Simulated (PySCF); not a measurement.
## Geometry relaxation, with input and output: Si$_{4}$N$_{2}$H$_{11}$

System: Si$_{4}$N$_{2}$H$_{11}$, multiplicity 2, SMILES [SiH3]N[Si]([SiH3])N[SiH3].
Method: PBE0-D3(BJ)/def2-SVP geometry optimisation, gas phase (PySCF 2.14.0).

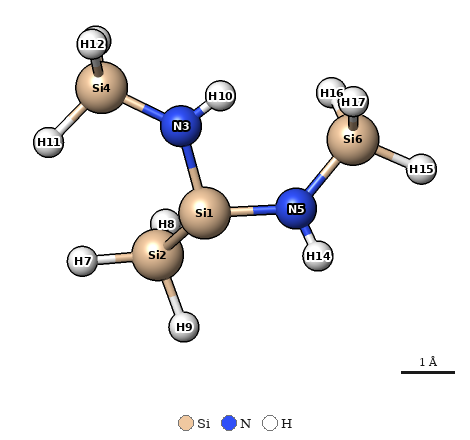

Figure 1. The starting structure (ball-and-stick view, seen at a tilt; atoms are numbered from 1 in the order of the input).

**Results in brief**

```csv
quantity,value
outcome,converged
total energy,−1273.068922 hartree
⟨S²⟩,0.753
dipole moment,1.22 D
point group,C1
hardware,"1 CPU thread, shared host"
wall time,4.5 min
peak memory,0.96 GiB
```

**The input**
```
{"job": {"xc": "PBE0", "basis": "def2-SVP", "d3": "d3bj", "grid": 2, "kind": "geom", "shake": 0.01}, "charge": 0, "multiplicity": 2}
Si     0.217701     0.954421     0.392304
Si     1.573397     0.029277     1.962765
N     -1.236022     0.010431     0.060649
Si    -2.295729    -0.740068     1.147592
N      0.974638     1.053087    -1.187429
Si     0.691756     0.217401    -2.661023
H      0.872895     0.102323     3.244262
H      2.166312    -1.317861     1.914704
H      2.745721     0.925849     2.091884
H     -1.419256    -0.128874    -0.898587
H     -2.077473    -0.159798     2.472947
H     -3.686982    -0.464605     0.698049
H     -2.136369    -2.184734     1.168545
H      1.715922     1.727147    -1.204007
H      1.798518     0.564057    -3.540862
H      0.671506    -1.216216    -2.390672
H     -0.586050     0.627965    -3.251033
```

The first line tells a small driver script what to run in PySCF; the rest is the geometry in Å.

Command:
```bash
OMP_NUM_THREADS=1 python <driver script> task.json out
```

**Log**
```
step   0  E = -1273.05360527  max force = 0.032674
step   1  E = -1273.06495205  max force = 0.007634
step   2  E = -1273.06585927  max force = 0.003003
step   3  E = -1273.06686004  max force = 0.005449
step   4  E = -1273.06751268  max force = 0.006732
step   5  E = -1273.06804692  max force = 0.003240
step   6  E = -1273.06849939  max force = 0.001892
step   7  E = -1273.06865578  max force = 0.002201
step   8  E = -1273.06884721  max force = 0.001463
step   9  E = -1273.06888720  max force = 0.000511
step  10  E = -1273.06890903  max force = 0.000430
step  11  E = -1273.06892197  max force = 0.000345
optimisation converged
```

**Trajectory as extended XYZ (Å, eV, eV/Å), 12 frames, from step=0 to step=11**
```
17
Properties=species:S:1:pos:R:3:forces:R:3 step=0 energy=-34641.55308
Si    0.2177    0.9544    0.3923   -0.8983  -0.0839  -1.2471
Si    1.5734    0.0293    1.9628    0.6973  -0.0599   0.5885
N    -1.2360    0.0104    0.0607    1.6802   1.0081   0.8214
Si   -2.2957   -0.7401    1.1476   -1.1255   0.0187   0.1214
N     0.9746    1.0531   -1.1874   -0.1875   0.2140   1.0951
Si    0.6918    0.2174   -2.6610    0.0338   0.1043   0.2465
H     0.8729    0.1023    3.2443   -0.4044   0.0593   0.6054
H     2.1663   -1.3179    1.9147    0.0303  -0.5924  -0.3185
H     2.7457    0.9258    2.0919    0.2185   0.3307  -0.0610
H    -1.4193   -0.1289   -0.8986   -0.4128  -0.1332  -1.4985
H    -2.0775   -0.1598    2.4729    0.1259   0.1443   0.5483
H    -3.6870   -0.4646    0.6980   -0.2437  -0.0176   0.0782
H    -2.1364   -2.1847    1.1685    0.1125  -0.8618   0.1742
H     1.7159    1.7271   -1.2040    0.5486   0.4706  -0.1480
H     1.7985    0.5641   -3.5409    0.4675   0.1140  -0.5727
H     0.6715   -1.2162   -2.3907   -0.1053  -0.7400  -0.0597
H    -0.5860    0.6280   -3.2510   -0.5371   0.0248  -0.3736
17
Properties=species:S:1:pos:R:3:forces:R:3 step=1 energy=-34641.86184
Si    0.1753    0.9774    0.3401   -0.1048   0.3335   0.0301
Si    1.5160    0.0900    2.0438    0.0356  -0.0564   0.0846
N    -1.2550    0.0249    0.0241    0.1993  -0.0181  -0.3926
Si   -2.3512   -0.7379    1.1312   -0.1172  -0.1321   0.3274
N     1.0641    1.0731   -1.1644   -0.0139  -0.1084   0.0165
Si    0.8311    0.1789   -2.6397   -0.0959  -0.0677  -0.1728
H     0.7804    0.1477    3.3431    0.0028  -0.0493   0.0411
H     1.9933   -1.3117    1.7987    0.0248   0.0107   0.0450
H     2.6977    1.0032    2.1456    0.0397  -0.0356  -0.0084
H    -1.5022   -0.0794   -0.9594   -0.0532   0.0833   0.0057
H    -2.0803   -0.1748    2.4894   -0.0079   0.0034  -0.0364
H    -3.7731   -0.4770    0.7495    0.0287   0.0333  -0.0318
H    -2.1734   -2.2218    1.2051    0.0095  -0.0149  -0.0277
H     1.8065    1.7681   -1.1858   -0.0575  -0.0137   0.0148
H     1.9365    0.5252   -3.5797    0.0195   0.0051   0.0120
H     0.7975   -1.2982   -2.4083    0.0612   0.0093   0.0481
H    -0.4728    0.5108   -3.3100    0.0294   0.0175   0.0443
17
Properties=species:S:1:pos:R:3:forces:R:3 step=2 energy=-34641.88653
Si    0.1481    1.0178    0.3347   -0.0448   0.1544  -0.1375
Si    1.4777    0.0803    2.0407    0.0020  -0.0290   0.0873
N    -1.2740    0.0645   -0.0147    0.1038  -0.0698  -0.0533
Si   -2.3112   -0.7327    1.1352   -0.1063  -0.1068   0.0501
N     1.0387    1.0863   -1.1699    0.0473   0.0140   0.0271
Si    0.8411    0.1568   -2.6311   -0.0520  -0.0896  -0.0009
H     0.7473    0.1217    3.3457    0.0192  -0.0217   0.0111
H     1.9395   -1.3242    1.7851    0.0001  -0.0006   0.0049
H     2.6809    0.9642    2.1558    0.0117  -0.0149  -0.0131
H    -1.5562    0.0016   -0.9922   -0.0333   0.0946   0.0513
H    -1.9760   -0.1992    2.4890    0.0051   0.0093  -0.0194
H    -3.7460   -0.4573    0.8208   -0.0052   0.0063   0.0056
H    -2.1280   -2.2185    1.1565    0.0064   0.0084  -0.0061
H     1.7674    1.7938   -1.2003    0.0055   0.0197  -0.0200
H     1.9444    0.5199   -3.5679    0.0007   0.0108   0.0050
H     0.8652   -1.3127   -2.3554    0.0332   0.0060  -0.0032
H    -0.4688    0.4361   -3.3085    0.0066   0.0088   0.0112
17
Properties=species:S:1:pos:R:3:forces:R:3 step=3 energy=-34641.91376
Si    0.1437    1.1206    0.3429    0.0362  -0.1083  -0.1189
Si    1.4663    0.0892    2.0339   -0.0652   0.0315   0.0390
N    -1.2808    0.1770   -0.0357   -0.0365  -0.1729   0.2802
Si   -2.2813   -0.7465    1.0688    0.0556   0.0689  -0.1887
N     1.0261    1.1406   -1.1679    0.0419   0.1174   0.0169
Si    0.8266    0.0856   -2.5451    0.0658  -0.0411   0.1521
H     0.7736    0.1129    3.3615    0.0222   0.0182  -0.0198
H     1.8774   -1.3243    1.7467   -0.0393  -0.0106  -0.0486
H     2.7149    0.9100    2.1401   -0.0203   0.0168  -0.0089
H    -1.6159    0.2343   -0.9952   -0.0312   0.0963  -0.0147
H    -1.8858   -0.3575    2.4523    0.0080  -0.0085   0.0340
H    -3.7217   -0.4230    0.8392   -0.0172  -0.0219   0.0223
H    -2.1056   -2.2251    0.9123   -0.0015   0.0251   0.0071
H     1.7281    1.8690   -1.2574    0.0279   0.0007  -0.0456
H     1.8765    0.4408   -3.5449   -0.0197   0.0068  -0.0211
H     0.9685   -1.3481   -2.1471   -0.0105  -0.0073  -0.0511
H    -0.5204    0.2432   -3.1812   -0.0160  -0.0111  -0.0342
17
Properties=species:S:1:pos:R:3:forces:R:3 step=4 energy=-34641.93152
Si    0.1376    1.2205    0.3429    0.1223  -0.2564  -0.0779
Si    1.4347    0.1023    2.0152   -0.0903   0.0818  -0.0200
N    -1.3046    0.3017   -0.0346   -0.1154  -0.1963   0.3462
Si   -2.2431   -0.7623    1.0037    0.1257   0.1918  -0.2390
N     1.0107    1.1963   -1.1749   -0.0019   0.1302   0.0214
Si    0.8408    0.0079   -2.4472    0.0372   0.0678   0.1279
H     0.7878    0.1307    3.3655    0.0174   0.0422  -0.0278
H     1.7595   -1.3255    1.6909   -0.0589  -0.0058  -0.0614
H     2.7330    0.8454    2.0923   -0.0273   0.0280   0.0025
H    -1.7202    0.5081   -0.9410   -0.0048   0.0419  -0.0218
H    -1.7410   -0.5782    2.3949    0.0073  -0.0264   0.0335
H    -3.6894   -0.3949    0.9291   -0.0189  -0.0292   0.0255
H    -2.1036   -2.2012    0.6192   -0.0078   0.0067   0.0142
H     1.6791    1.9441   -1.3322    0.0463  -0.0177  -0.0324
H     1.8244    0.3571   -3.5151   -0.0065  -0.0050  -0.0185
H     1.1180   -1.3708   -1.9439   -0.0316  -0.0270  -0.0283
H    -0.5334    0.0173   -3.0417    0.0073  -0.0267  -0.0440
17
Properties=species:S:1:pos:R:3:forces:R:3 step=5 energy=-34641.94606
Si    0.1418    1.2341    0.3351    0.1066  -0.1666   0.0000
Si    1.4160    0.1179    2.0123   -0.0618   0.0659  -0.0419
N    -1.3156    0.3285   -0.0132   -0.0736  -0.0870   0.1612
Si   -2.2311   -0.7759    0.9955    0.1094   0.1183  -0.1306
N     1.0137    1.2060   -1.1834   -0.0491   0.0511   0.0216
Si    0.8538   -0.0049   -2.4356    0.0299   0.0507   0.0408
H     0.7834    0.1801    3.3667    0.0071   0.0327  -0.0138
H     1.6902   -1.3208    1.6879   -0.0361  -0.0018  -0.0284
H     2.7314    0.8313    2.0672   -0.0107   0.0105   0.0066
H    -1.7630    0.5845   -0.8921   -0.0076   0.0091  -0.0210
H    -1.6786   -0.6826    2.3779    0.0045  -0.0181   0.0118
H    -3.6765   -0.3960    0.9982   -0.0056  -0.0103   0.0143
H    -2.1231   -2.1916    0.5264   -0.0115  -0.0080   0.0059
H     1.6855    1.9489   -1.3505    0.0218  -0.0153  -0.0043
H     1.8396    0.3335   -3.5059    0.0026  -0.0066  -0.0049
H     1.1358   -1.3775   -1.9172   -0.0263  -0.0138  -0.0035
H    -0.5131   -0.0168   -3.0462    0.0005  -0.0107  -0.0137
17
Properties=species:S:1:pos:R:3:forces:R:3 step=6 energy=-34641.95837
Si    0.1539    1.2596    0.3222    0.0366   0.0240   0.0631
Si    1.3699    0.1543    2.0195    0.0095   0.0074  -0.0238
N    -1.3229    0.3773    0.0038   -0.0286   0.0973  -0.0631
Si   -2.1755   -0.8058    0.9615    0.0127  -0.0624   0.0179
N     1.0257    1.2151   -1.1927   -0.0344  -0.0228  -0.0083
Si    0.8501   -0.0239   -2.4136   -0.0068   0.0003  -0.0775
H     0.7502    0.2949    3.3716   -0.0097   0.0136   0.0100
H     1.5453   -1.3042    1.7149    0.0140  -0.0004   0.0251
H     2.7185    0.8030    2.0475    0.0135  -0.0167   0.0042
H    -1.8244    0.7120   -0.8189    0.0012  -0.0452  -0.0022
H    -1.5167   -0.8685    2.3000   -0.0005   0.0043  -0.0118
H    -3.6118   -0.4245    1.1239    0.0048   0.0119   0.0063
H    -2.1307   -2.1689    0.3483   -0.0119  -0.0111  -0.0070
H     1.7214    1.9340   -1.3684   -0.0058  -0.0106   0.0230
H     1.8580    0.2597   -3.4804    0.0117  -0.0067   0.0148
H     1.0834   -1.3941   -1.8641   -0.0074   0.0066   0.0209
H    -0.5043   -0.0214   -3.0519    0.0010   0.0105   0.0086
17
Properties=species:S:1:pos:R:3:forces:R:3 step=7 energy=-34641.96262
Si    0.1617    1.2556    0.3217   -0.0170   0.0427   0.0235
Si    1.3640    0.1741    2.0368    0.0204  -0.0181   0.0013
N    -1.3217    0.3800    0.0099    0.0034   0.1132  -0.0872
Si   -2.1602   -0.8217    0.9534   -0.0057  -0.0942   0.0531
N     1.0330    1.1989   -1.1926   -0.0080  -0.0261  -0.0145
Si    0.8365   -0.0189   -2.4313   -0.0276  -0.0211  -0.0486
H     0.7423    0.3593    3.3826   -0.0124   0.0044   0.0093
H     1.5184   -1.2937    1.7671    0.0242   0.0000   0.0320
H     2.7211    0.8053    2.0552    0.0118  -0.0166  -0.0029
H    -1.8299    0.7198   -0.8065    0.0053  -0.0316  -0.0037
H    -1.4769   -0.9172    2.2777    0.0001   0.0077  -0.0094
H    -3.5924   -0.4423    1.1541    0.0061   0.0139   0.0025
H    -2.1328   -2.1724    0.3109   -0.0081  -0.0009  -0.0109
H     1.7511    1.8984   -1.3554   -0.0035   0.0064   0.0180
H     1.8758    0.2364   -3.4746    0.0091  -0.0024   0.0147
H     1.0048   -1.4023   -1.8906    0.0009   0.0084   0.0147
H    -0.5045    0.0393   -3.0952    0.0011   0.0142   0.0082
17
Properties=species:S:1:pos:R:3:forces:R:3 step=8 energy=-34641.96783
Si    0.1779    1.2612    0.3194   -0.0462   0.0538  -0.0218
Si    1.3506    0.2117    2.0731    0.0226  -0.0366   0.0222
N    -1.3146    0.4000    0.0036    0.0309   0.0671  -0.0389
Si   -2.1126   -0.8540    0.9142   -0.0341  -0.0753   0.0489
N     1.0531    1.1761   -1.1904    0.0245  -0.0211   0.0075
Si    0.7878   -0.0178   -2.4397   -0.0296  -0.0178  -0.0097
H     0.7209    0.4770    3.4027   -0.0128  -0.0078  -0.0016
H     1.4758   -1.2703    1.8774    0.0283   0.0023   0.0247
H     2.7237    0.8081    2.0795    0.0035  -0.0009  -0.0111
H    -1.8367    0.7543   -0.7972    0.0056  -0.0089  -0.0002
H    -1.3724   -1.0168    2.2005   -0.0050   0.0092  -0.0067
H    -3.5342   -0.4892    1.2002    0.0041   0.0066   0.0007
H    -2.1160   -2.1694    0.2002    0.0012   0.0126  -0.0106
H     1.8154    1.8313   -1.3373   -0.0122   0.0056  -0.0001
H     1.8752    0.1501   -3.4506    0.0042  -0.0023  -0.0016
H     0.8225   -1.4094   -1.8954    0.0092   0.0052   0.0004
H    -0.5262    0.1557   -3.1369    0.0057   0.0080  -0.0021
17
Properties=species:S:1:pos:R:3:forces:R:3 step=9 energy=-34641.96892
Si    0.1809    1.2529    0.3231   -0.0258   0.0001  -0.0263
Si    1.3657    0.2149    2.0829   -0.0056  -0.0128   0.0131
N    -1.3108    0.3919    0.0028    0.0140   0.0056   0.0102
Si   -2.1210   -0.8571    0.9140   -0.0054  -0.0103   0.0090
N     1.0556    1.1625   -1.1872    0.0263  -0.0106   0.0111
Si    0.7752   -0.0133   -2.4509   -0.0126  -0.0048   0.0242
H     0.7266    0.4825    3.4083   -0.0027  -0.0057  -0.0045
H     1.5206   -1.2666    1.9083    0.0052  -0.0021   0.0056
H     2.7309    0.8299    2.0878   -0.0042   0.0076  -0.0093
H    -1.8215    0.7328   -0.8108   -0.0001   0.0112  -0.0042
H    -1.3958   -1.0093    2.2094    0.0073   0.0005   0.0020
H    -3.5446   -0.4860    1.1809    0.0003  -0.0007   0.0021
H    -2.1181   -2.1756    0.2061    0.0012   0.0095  -0.0049
H     1.8244    1.8112   -1.3277   -0.0026   0.0107  -0.0114
H     1.8724    0.1434   -3.4529   -0.0013   0.0002  -0.0048
H     0.7814   -1.4095   -1.9182    0.0045   0.0000  -0.0062
H    -0.5314    0.1941   -3.1527    0.0018   0.0013  -0.0057
17
Properties=species:S:1:pos:R:3:forces:R:3 step=10 energy=-34641.96951
Si    0.1817    1.2615    0.3233   -0.0009  -0.0208  -0.0123
Si    1.3632    0.2185    2.0851   -0.0049  -0.0017  -0.0060
N    -1.3133    0.4066    0.0051   -0.0072  -0.0022   0.0221
Si   -2.1135   -0.8605    0.9019    0.0060   0.0155  -0.0069
N     1.0557    1.1636   -1.1871    0.0165  -0.0100   0.0128
Si    0.7700   -0.0221   -2.4409   -0.0040   0.0117   0.0138
H     0.7259    0.4899    3.4104   -0.0035  -0.0025  -0.0026
H     1.5170   -1.2638    1.9161    0.0031   0.0009  -0.0014
H     2.7297    0.8307    2.0845   -0.0037   0.0088  -0.0010
H    -1.8334    0.7644   -0.7953    0.0002   0.0000  -0.0058
H    -1.3665   -1.0438    2.1808    0.0032  -0.0014   0.0017
H    -3.5311   -0.4915    1.2012   -0.0002  -0.0023   0.0030
H    -2.1255   -2.1603    0.1611   -0.0015   0.0016  -0.0015
H     1.8236    1.8118   -1.3348   -0.0003   0.0068  -0.0093
H     1.8643    0.1270   -3.4476   -0.0014  -0.0005  -0.0018
H     0.7799   -1.4145   -1.8987   -0.0008  -0.0019  -0.0014
H    -0.5374    0.1811   -3.1419   -0.0004  -0.0019  -0.0033
17
Properties=species:S:1:pos:R:3:forces:R:3 step=11 energy=-34641.96987
Si    0.1827    1.2603    0.3212    0.0177  -0.0004   0.0079
Si    1.3616    0.2190    2.0855   -0.0056   0.0055  -0.0104
N    -1.3144    0.4100    0.0036   -0.0087  -0.0015   0.0118
Si   -2.1092   -0.8607    0.8998    0.0029   0.0116  -0.0114
N     1.0600    1.1620   -1.1871    0.0034  -0.0158   0.0083
Si    0.7660   -0.0245   -2.4379    0.0061   0.0092  -0.0064
H     0.7161    0.4859    3.4076   -0.0003  -0.0012   0.0007
H     1.5280   -1.2621    1.9184    0.0017   0.0016  -0.0047
H     2.7231    0.8425    2.0888   -0.0020   0.0056   0.0041
H    -1.8370    0.7714   -0.7937    0.0014  -0.0049   0.0007
H    -1.3499   -1.0534    2.1701   -0.0008  -0.0026  -0.0016
H    -3.5234   -0.4921    1.2151    0.0002  -0.0013   0.0035
H    -2.1299   -2.1545    0.1489   -0.0032  -0.0031   0.0010
H     1.8275    1.8101   -1.3376   -0.0079   0.0002  -0.0036
H     1.8587    0.1179   -3.4476   -0.0011  -0.0005  -0.0007
H     0.7717   -1.4162   -1.8941   -0.0024  -0.0004   0.0014
H    -0.5413    0.1830   -3.1379   -0.0014  -0.0020  -0.0007
```

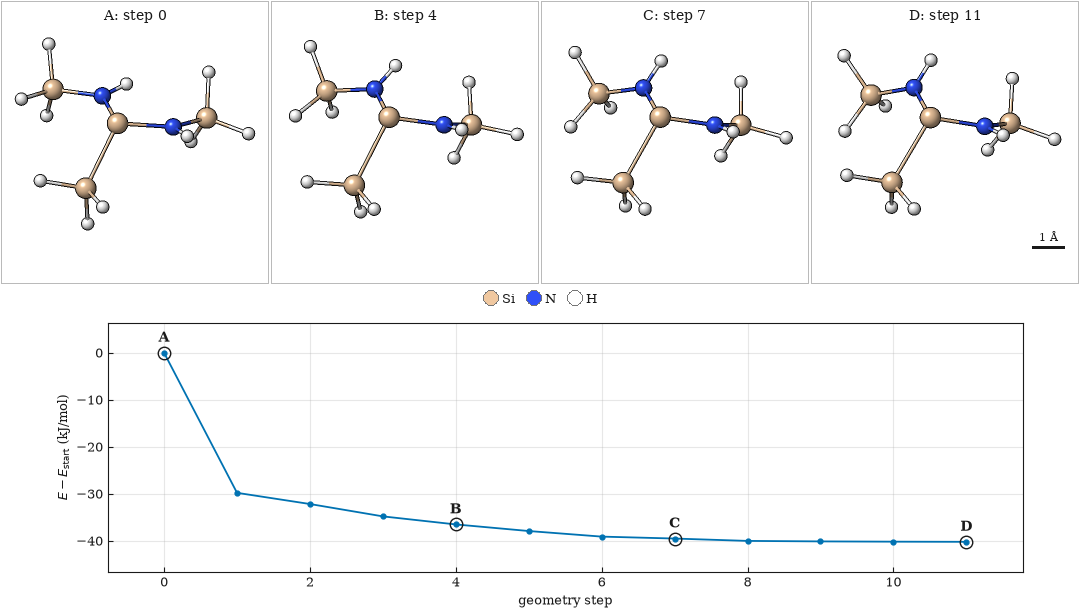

Figure 2. Frames of the relaxation (ball-and-stick view, seen at a tilt) above the curves, on which the letters mark them (steps are counted from 0).

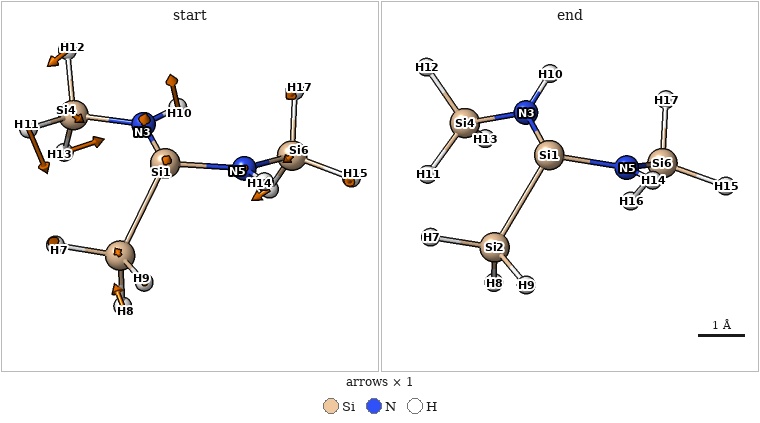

Figure 3. Before (left) and after (right) the relaxation, at one scale (ball-and-stick view, seen at a tilt). The orange arrows give the displacements, at true length. After 11 geometry steps the energy has fallen by 40.2 kJ/mol. Largest force component: 1.7 eV/Å at the start, 0.018 eV/Å at the end. The atom that moves furthest after the best rigid fit is H11 (1.25 Å). By element the largest moves are H 1.25 Å, N 0.41 Å, Si 0.33 Å. Among the contacts that change: Si1–Si2 2.272 → 2.364 Å, N3–Si4 1.693 → 1.746 Å, Si4–H13 1.454 → 1.496 Å, Si2–H7 1.462 → 1.495 Å. Among the angles that change: Si1–Si2–H8 126.2° → 114.0°, Si1–N5–Si6 132.4° → 124.8°, Si1–N5–H14 111.8° → 118.1°. (Atoms are counted from 1 in the order of the input.)

Hardware: one thread of Intel Xeon Platinum 8488C. The machine was shared with other jobs.
